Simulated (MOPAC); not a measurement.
## SiH₂SOF: geometry relaxation (part 1 of 2)

- system: SiH₂SOF, multiplicity 2, SMILES O[SiH](F)[S]
- method: MNDO, unrestricted (MOPAC 23.2.5)

The atoms were displaced at random from an optimised geometry.

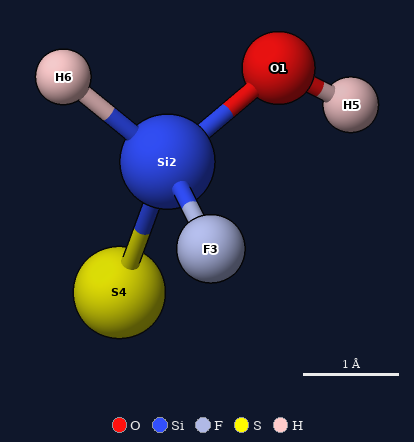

*The input geometry (ball-and-stick view, seen at a tilt; atoms are numbered from 1 in the order of the input).*

Bond lengths as drawn: F–Si 1.61 Å, H–O 0.96 Å, H–Si 1.48 Å, O–Si 1.62 Å and S–Si 2.12 Å.

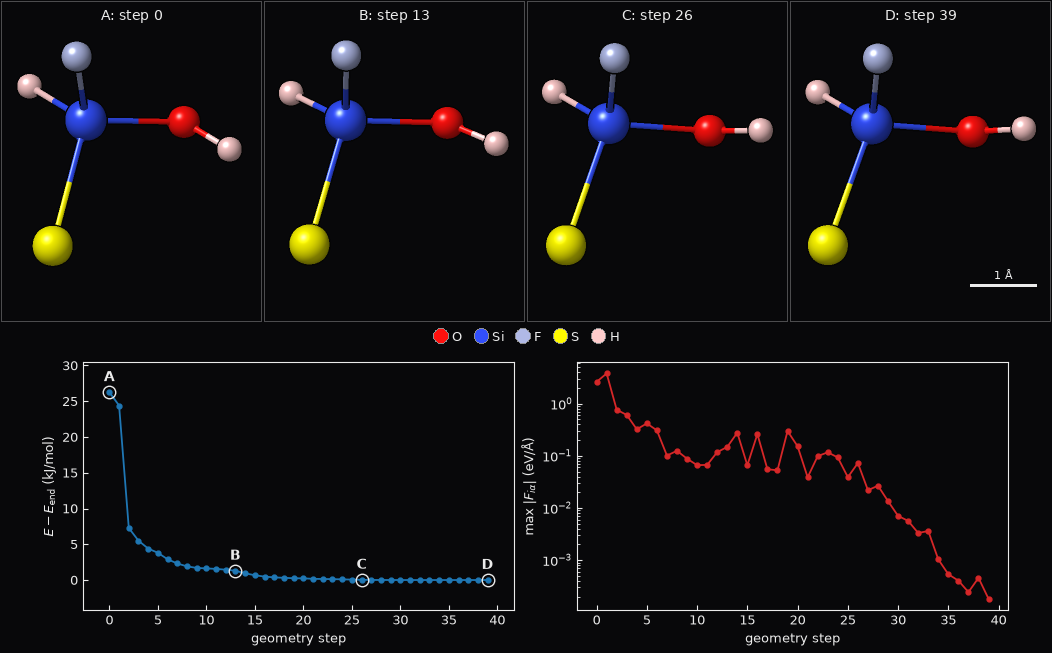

*Frames of the relaxation (ball-and-stick view, seen at a tilt) above the curves, on which the letters mark them (steps are counted from 0).*

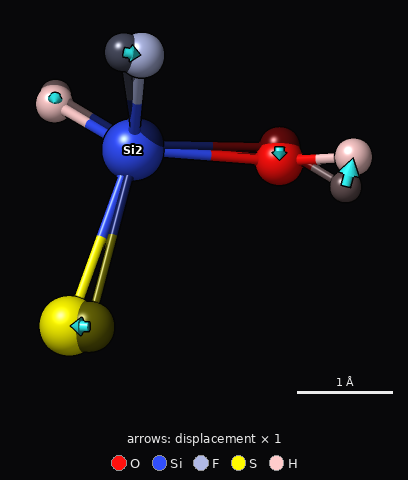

*Start (faint) and end (solid) with the displacements as teal arrows, at true length (ball-and-stick view, seen at a tilt). The two geometries are laid on each other by the best rigid fit.*

The largest move after the best rigid fit is that of H5, 0.33 Å. By element the largest moves are H 0.33 Å, S 0.22 Å, F 0.20 Å, O 0.15 Å, Si 0.08 Å. Distances before and after: Si2–H6 1.483 → 1.379 Å, Si2–S4 2.116 → 2.082 Å, O1–H5 0.961 → 0.930 Å, O1–Si2 1.617 → 1.644 Å. Among the angles that change: Si2–O1–H5 118.4° → 126.9°, O1–Si2–F3 113.1° → 104.7°, S4–Si2–H6 115.6° → 110.6°. The energy falls by 26.3 kJ/mol in 39 geometry steps. The largest force component goes from 2.6 to 0.00018 eV/Å. (Atoms are counted from 1 in the order of the input.)

The input that produced these results follows, with the program's output.

### Input (input.mop)
```
BONDS CYCLES=300 GNORM=0.01 GRADIENTS DOUBLET DISP MNDO AUX(PRECISION=6) THREADS=1
FH2OSSi, MNDO

O     -0.212841     0.414502    -1.229815
Si    -0.181775     0.033948     0.341847
F      0.819064     0.959516     1.194778
S      0.569398    -1.928924     0.584262
H      0.565639     0.226859    -1.760780
H     -1.565416     0.254344     0.827198
```

Run as:
```bash
mopac input.mop
```

### The program's output
```
MOPAC v23.2.5
MNDO CALCULATION RESULTS

 *  MNDO       - The MNDO Hamiltonian to be used
 *  DOUBLET    - SPIN STATE DEFINED AS A DOUBLET
 *  THREADS=1  - MULTI-THREADING NOT USED
 *  CYCLES=    - DO A MAXIMUM OF 300 STEPS
 *  GNORM      - EXIT WHEN GRADIENT NORM DROPS BELOW 0.010
 *  AUX        - OUTPUT AUXILIARY INFORMATION
 *  GRADIENTS  - ALL GRADIENTS TO BE PRINTED
 *  DISP       - PRINT DISPERSION AND HYDROGEN BOND ENERGIES
 *  BONDS      - FINAL BOND-ORDER MATRIX TO BE PRINTED
BONDS CYCLES=300 GNORM=0.01 GRADIENTS DOUBLET DISP MNDO AUX(PRECISION=6) THREADS=1
 FH2OSSi, MNDO

   ATOM   CHEMICAL          X               Y               Z
  NUMBER   SYMBOL      (ANGSTROMS)     (ANGSTROMS)     (ANGSTROMS)

     1       O         -0.21284100  *   0.41450200  *  -1.22981500  *
     2      Si         -0.18177500  *   0.03394800  *   0.34184700  *
     3       F          0.81906400  *   0.95951600  *   1.19477800  *
     4       S          0.56939800  *  -1.92892400  *   0.58426200  *
     5       H          0.56563900  *   0.22685900  *  -1.76078000  *
     6       H         -1.56541600  *   0.25434400  *   0.82719800  *

          CARTESIAN COORDINATES

    NO.       ATOM           X           Y           Z

     1         O         -0.2128      0.4145     -1.2298
     2        Si         -0.1818      0.0339      0.3418
     3         F          0.8191      0.9595      1.1948
     4         S          0.5694     -1.9289      0.5843
     5         H          0.5656      0.2269     -1.7608
     6         H         -1.5654      0.2543      0.8272

           Empirical Formula: H2 O Si F S  =     6 atoms

      MOLECULAR POINT GROUP   :   C1

 DOUBLET STATE CALCULATION

          UHF CALCULATION, NO. OF ALPHA ELECTRONS =   13
                           NO. OF BETA  ELECTRONS =   12

          Geometry optimization using EF

          DIAGONAL MATRIX USED AS START HESSIAN

 CYCLE:     1 TIME:   0.125 TIME LEFT:  2.00D  GRAD.:   109.937 HEAT: -132.3654
 CYCLE:     2 TIME:   0.000 TIME LEFT:  2.00D  GRAD.:   132.748 HEAT: -132.8106
 CYCLE:     3 TIME:   0.008 TIME LEFT:  2.00D  GRAD.:    39.043 HEAT: -136.9024
 CYCLE:     4 TIME:   0.008 TIME LEFT:  2.00D  GRAD.:    21.927 HEAT: -137.3272
 CYCLE:     5 TIME:   0.000 TIME LEFT:  2.00D  GRAD.:    14.642 HEAT: -137.5913
 CYCLE:     6 TIME:   0.000 TIME LEFT:  2.00D  GRAD.:    18.987 HEAT: -137.7314
 CYCLE:     7 TIME:   0.008 TIME LEFT:  2.00D  GRAD.:    12.107 HEAT: -137.9478
 CYCLE:     8 TIME:   0.000 TIME LEFT:  2.00D  GRAD.:     6.526 HEAT: -138.0886
 CYCLE:     9 TIME:   0.008 TIME LEFT:  2.00D  GRAD.:     5.759 HEAT: -138.1855
 CYCLE:    10 TIME:   0.000 TIME LEFT:  2.00D  GRAD.:     3.600 HEAT: -138.2365
 CYCLE:    11 TIME:   0.008 TIME LEFT:  2.00D  GRAD.:     2.469 HEAT: -138.2536
 CYCLE:    12 TIME:   0.000 TIME LEFT:  2.00D  GRAD.:     2.969 HEAT: -138.2694
 CYCLE:    13 TIME:   0.000 TIME LEFT:  2.00D  GRAD.:     5.000 HEAT: -138.2962
 CYCLE:    14 TIME:   0.008 TIME LEFT:  2.00D  GRAD.:     6.400 HEAT: -138.3319
 CYCLE:    15 TIME:   0.000 TIME LEFT:  2.00D  GRAD.:    12.114 HEAT: -138.4172
 CYCLE:    16 TIME:   0.008 TIME LEFT:  2.00D  GRAD.:     3.674 HEAT: -138.4818
 CYCLE:    17 TIME:   0.000 TIME LEFT:  2.00D  GRAD.:    11.378 HEAT: -138.5270
 CYCLE:    18 TIME:   0.008 TIME LEFT:  2.00D  GRAD.:     2.646 HEAT: -138.5532
 CYCLE:    19 TIME:   0.000 TIME LEFT:  2.00D  GRAD.:     2.457 HEAT: -138.5678
 CYCLE:    20 TIME:   0.008 TIME LEFT:  2.00D  GRAD.:    10.292 HEAT: -138.5823
 CYCLE:    21 TIME:   0.008 TIME LEFT:  2.00D  GRAD.:     5.808 HEAT: -138.5856
 CYCLE:    22 TIME:   0.000 TIME LEFT:  2.00D  GRAD.:     1.873 HEAT: -138.6013
 CYCLE:    23 TIME:   0.000 TIME LEFT:  2.00D  GRAD.:     3.388 HEAT: -138.6069
 CYCLE:    24 TIME:   0.008 TIME LEFT:  2.00D  GRAD.:     4.134 HEAT: -138.6116
 CYCLE:    25 TIME:   0.000 TIME LEFT:  2.00D  GRAD.:     3.707 HEAT: -138.6187
 CYCLE:    26 TIME:   0.008 TIME LEFT:  2.00D  GRAD.:     1.549 HEAT: -138.6274
 CYCLE:    27 TIME:   0.000 TIME LEFT:  2.00D  GRAD.:     2.851 HEAT: -138.6344
 CYCLE:    28 TIME:   0.008 TIME LEFT:  2.00D  GRAD.:     0.769 HEAT: -138.6391
 CYCLE:    29 TIME:   0.000 TIME LEFT:  2.00D  GRAD.:     1.130 HEAT: -138.6401
 CYCLE:    30 TIME:   0.008 TIME LEFT:  2.00D  GRAD.:     0.620 HEAT: -138.6410
 CYCLE:    31 TIME:   0.000 TIME LEFT:  2.00D  GRAD.:     0.260 HEAT: -138.6416
 CYCLE:    32 TIME:   0.008 TIME LEFT:  2.00D  GRAD.:     0.236 HEAT: -138.6417
 CYCLE:    33 TIME:   0.000 TIME LEFT:  2.00D  GRAD.:     0.132 HEAT: -138.6417
 CYCLE:    34 TIME:   0.008 TIME LEFT:  2.00D  GRAD.:     0.127 HEAT: -138.6417
 CYCLE:    35 TIME:   0.000 TIME LEFT:  2.00D  GRAD.:     0.046 HEAT: -138.6417
 CYCLE:    36 TIME:   0.008 TIME LEFT:  2.00D  GRAD.:     0.022 HEAT: -138.6417
 CYCLE:    37 TIME:   0.000 TIME LEFT:  2.00D  GRAD.:     0.018 HEAT: -138.6417
 CYCLE:    38 TIME:   0.000 TIME LEFT:  2.00D  GRAD.:     0.011 HEAT: -138.6417
 CYCLE:    39 TIME:   0.008 TIME LEFT:  2.00D  GRAD.:     0.021 HEAT: -138.6417
 CYCLE:    40 TIME:   0.000 TIME LEFT:  2.00D  GRAD.:     0.007 HEAT: -138.6417

     GRADIENT =  0.00716 IS LESS THAN CUTOFF =  0.01000

 -------------------------------------------------------------------------------
 BONDS CYCLES=300 GNORM=0.01 GRADIENTS DOUBLET DISP MNDO AUX(PRECISION=6) THREADS=1
 FH2OSSi, MNDO

     GEOMETRY OPTIMISED USING EIGENVECTOR FOLLOWING (EF).
     SCF FIELD WAS ACHIEVED

                              MNDO CALCULATION

          FINAL HEAT OF FORMATION =       -138.64174 KCAL/MOL =    -580.07705 KJ/MOL

          TOTAL ENERGY            =     -26490.31824 KCAL/MOL = ELECTRONIC ENERGY + CORE-CORE REPULSION
          ENERGY OF ATOMS         =      26351.67650 KCAL/MOL
                              SUM =       -138.64174 KCAL/MOL
          DISPERSION ENERGY       =          0.00000 KCAL/MOL
                              SUM =       -138.64174 KCAL/MOL = FINAL HEAT OF FORMATION

          TOTAL ENERGY            =      -1148.72892 EV
          ELECTRONIC ENERGY       =      -2539.16260 EV
          CORE-CORE REPULSION     =       1390.43367 EV
          COSMO AREA              =        112.38 SQUARE ANGSTROMS
          COSMO VOLUME            =        100.83 CUBIC ANGSTROMS

          GRADIENT NORM           =          0.00716          =       0.00292 PER ATOM
          IONIZATION POTENTIAL    =          9.908412 EV
          ALPHA SOMO LUMO (EV)    =        -10.479  0.192
          BETA  SOMO LUMO (EV)    =         -9.908 -1.692
          NO. OF ALPHA ELECTRONS  =         13
          NO. OF BETA  ELECTRONS  =         12
          MOLECULAR WEIGHT        =         97.1591         POINT GROUP:  C1

          MOLECULAR DIMENSIONS (Angstroms)

            Atom       Atom       Distance
            H     5    S     4     3.55484
            H     6    S     4     2.52184
            O     1    F     3     2.29660

          SCF CALCULATIONS        =         44

          WALL-CLOCK TIME         =      0.289 SECONDS
          COMPUTATION TIME        =      0.248 SECONDS

       FINAL  POINT  AND  DERIVATIVES

   PARAMETER     ATOM    TYPE            VALUE        GRADIENT
      1          1  O    CARTESIAN X    -0.159304      0.001929  KCAL/ANGSTROM
      2          1  O    CARTESIAN Y     0.392748     -0.000221  KCAL/ANGSTROM
      3          1  O    CARTESIAN Z    -1.220448     -0.001729  KCAL/ANGSTROM
      4          2 Si    CARTESIAN X    -0.189021      0.000067  KCAL/ANGSTROM
      5          2 Si    CARTESIAN Y    -0.017288     -0.000004  KCAL/ANGSTROM
      6          2 Si    CARTESIAN Z     0.371272      0.000356  KCAL/ANGSTROM
      7          3  F    CARTESIAN X     0.821195     -0.002593  KCAL/ANGSTROM
      8          3  F    CARTESIAN Y     0.998136      0.002480  KCAL/ANGSTROM
      9          3  F    CARTESIAN Z     1.070224     -0.001376  KCAL/ANGSTROM
     10          4  S    CARTESIAN X     0.520196      0.000040  KCAL/ANGSTROM
     11          4  S    CARTESIAN Y    -1.957518      0.000541  KCAL/ANGSTROM
     12          4  S    CARTESIAN Z     0.627816      0.004163  KCAL/ANGSTROM
     13          5  H    CARTESIAN X     0.564732      0.000915  KCAL/ANGSTROM
     14          5  H    CARTESIAN Y     0.732180     -0.003107  KCAL/ANGSTROM
     15          5  H    CARTESIAN Z    -1.696071     -0.000299  KCAL/ANGSTROM
     16          6  H    CARTESIAN X    -1.471316     -0.000358  KCAL/ANGSTROM
     17          6  H    CARTESIAN Y     0.099758      0.000310  KCAL/ANGSTROM
     18          6  H    CARTESIAN Z     0.864962     -0.001115  KCAL/ANGSTROM

   ATOM   CHEMICAL          X               Y               Z
  NUMBER   SYMBOL      (ANGSTROMS)     (ANGSTROMS)     (ANGSTROMS)

     1       O         -0.15930402  *   0.39274766  *  -1.22044813  *
     2      Si         -0.18902065  *  -0.01728840  *   0.37127227  *
     3       F          0.82119460  *   0.99813576  *   1.07022363  *
     4       S          0.52019562  *  -1.95751795  *   0.62781636  *
     5       H          0.56473185  *   0.73217962  *  -1.69607111  *
     6       H         -1.47131644  *   0.09975844  *   0.86496240  *

                             CARTESIAN COORDINATES

   1    O       -0.159304015     0.392747661    -1.220448132
   2   Si       -0.189020651    -0.017288404     0.371272271
   3    F        0.821194600     0.998135762     1.070223631
   4    S        0.520195617    -1.957517948     0.627816365
   5    H        0.564731845     0.732179615    -1.696071107
   6    H       -1.471316438     0.099758438     0.864962400

           Empirical Formula: H2 O Si F S  =     6 atoms

      MOLECULAR POINT GROUP   :   C1

          ALPHA EIGENVALUES
 -44.35807 -39.69625 -22.54805 -19.43364 -17.14375 -16.26437 -15.80782 -14.73135
 -13.59580 -13.20208 -11.56627 -11.28958 -10.47923   0.19224   1.60328   2.64108
   3.35596   6.45819

           BETA EIGENVALUES
 -44.35292 -39.70635 -21.29526 -19.01267 -16.96139 -16.25297 -15.69567 -14.49296
 -13.56820 -13.16900 -10.90646  -9.90841  -1.69180   0.48215   1.58909   2.63095
   3.37444   6.45638

              NET ATOMIC CHARGES AND DIPOLE CONTRIBUTIONS

  ATOM NO.   TYPE          CHARGE      No. of ELECS.   s-Pop       p-Pop
    1          O          -0.659305        6.6593     1.78231     4.87700
    2         Si           1.519071        2.4809     0.95890     1.52203
    3          F          -0.508140        7.5081     1.86785     5.64029
    4          S          -0.305917        6.3059     1.94121     4.36471
    5          H           0.226046        0.7740     0.77395
    6          H          -0.271753        1.2718     1.27175
 DIPOLE           X         Y         Z       TOTAL
 POINT-CHG.    -1.110    -0.265     0.069     1.143
 HYBRID         0.462     1.433    -0.385     1.554
 SUM           -0.648     1.168    -0.316     1.372

          ATOMIC ORBITAL ELECTRON POPULATIONS

     Atom    s        px        py        pz
    1  O   1.78231   1.55370   1.84878   1.47451
    2 Si   0.95890   0.51783   0.53215   0.47205
    3  F   1.86785   1.86263   1.85740   1.92026
    4  S   1.94121   1.33007   1.34411   1.69053
    5  H   0.77395
    6  H   1.27175

                    (SZ)    =    0.500000
                    (S**2)  =    0.753962

          ATOMIC ORBITAL SPIN POPULATIONS

    Atom   Total    s     px     py     pz
         Atomic
    1  O -0.0042 -0.000 -0.001 -0.003  0.000
    2 Si -0.0404 -0.011 -0.006 -0.024  0.000
    3  F  0.0017  0.000  0.001 -0.000  0.000
    4  S  1.0509  0.009  0.600  0.153  0.289
    5  H  0.0003  0.000
    6  H -0.0082 -0.008

          BONDING CONTRIBUTION OF EACH ALPHA M.O.

  0.3771  0.4192  0.4051  0.8402  0.3638  0.3172  0.1066  0.4712  0.2808  0.1689
  0.0511  0.4638  0.0253 -1.0101 -0.8794 -0.7257 -0.7477 -0.9273

          BONDING CONTRIBUTION OF EACH BETA  M.O.

  0.3770  0.4185  0.6265  0.7573  0.3414  0.3033  0.0737  0.4812  0.2569  0.1346
  0.5380  0.0257 -0.0241 -1.0453 -0.8769 -0.7247 -0.7364 -0.9267

            (VALENCIES)   BOND ORDERS

     1  O     (1.798)     5  H 0.924     2 Si 0.803     4  S 0.033     3  F 0.023     6  H 0.014

     2 Si     (3.217)     6  H 0.836     4  S 0.816     1  O 0.803     3  F 0.739     5  H 0.018

     3  F     (0.804)     2 Si 0.739     1  O 0.023     4  S 0.022     6  H 0.015

     4  S     (1.923)     2 Si 0.816     6  H 0.055     1  O 0.033     3  F 0.022

     5  H     (0.949)     1  O 0.924     2 Si 0.018

     6  H     (0.926)     2 Si 0.836     4  S 0.055     3  F 0.015     1  O 0.014

 *                    *
 * JOB ENDED NORMALLY *
 *                    *

 TOTAL JOB TIME:             0.30 SECONDS

 == MOPAC DONE ==
```

### Trajectory as extended XYZ (Å, eV, eV/Å), 34 of the 40 frames kept, from step=0 to step=39
```
6
Properties=species:S:1:pos:R:3:forces:R:3 step=0 energy=-5.73991
O    -0.2128    0.4145   -1.2298    1.9819  -0.0545  -1.6871
Si   -0.1818    0.0339    0.3418   -1.6463  -0.3591   2.6276
F     0.8191    0.9595    1.1948   -0.3006  -0.1326  -0.7853
S     0.5694   -1.9289    0.5843   -0.3058   0.4530  -0.0990
H     0.5656    0.2269   -1.7608   -1.3348   0.5117   0.4050
H    -1.5654    0.2543    0.8272    1.6056  -0.4186  -0.4611
6
Properties=species:S:1:pos:R:3:forces:R:3 step=1 energy=-5.75921
O    -0.1855    0.4151   -1.2758   -1.8565   0.0860   3.8154
Si   -0.2020    0.0266    0.4095   -1.1378  -0.1761  -2.2375
F     0.8179    0.9560    1.1710    0.3305   0.5304   0.0381
S     0.5691   -1.9202    0.5721   -0.2920   0.2405   0.0487
H     0.5470    0.2376   -1.7508    2.1734  -0.4120  -1.6367
H    -1.5426    0.2457    0.8154    0.7824  -0.2687  -0.0280
6
Properties=species:S:1:pos:R:3:forces:R:3 step=2 energy=-5.93665
O    -0.1669    0.4143   -1.2122    0.7685  -0.2039  -0.1361
Si   -0.2258    0.0148    0.3996    0.6177   0.0891  -0.7678
F     0.8232    0.9604    1.1458   -0.2023   0.0516  -0.1478
S     0.5669   -1.9099    0.5686   -0.2379  -0.0343   0.1040
H     0.5580    0.2393   -1.7967   -0.6904   0.2266   0.6219
H    -1.5126    0.2326    0.7889   -0.2556  -0.1291   0.3259
6
Properties=species:S:1:pos:R:3:forces:R:3 step=4 energy=-5.96652
O    -0.1608    0.4189   -1.2057    0.1138   0.0441  -0.0638
Si   -0.2131    0.0128    0.3873   -0.3237  -0.1245  -0.0557
F     0.8130    0.9635    1.1379    0.1375   0.2855   0.0263
S     0.5611   -1.9133    0.5725   -0.1689  -0.0878   0.0794
H     0.5487    0.2510   -1.7850   -0.0172   0.0866  -0.0125
H    -1.5169    0.2182    0.8288    0.2586  -0.2039   0.0264
```

Hardware: one thread of AMD EPYC 7R43 (Zen 3). The host was shared with other jobs.
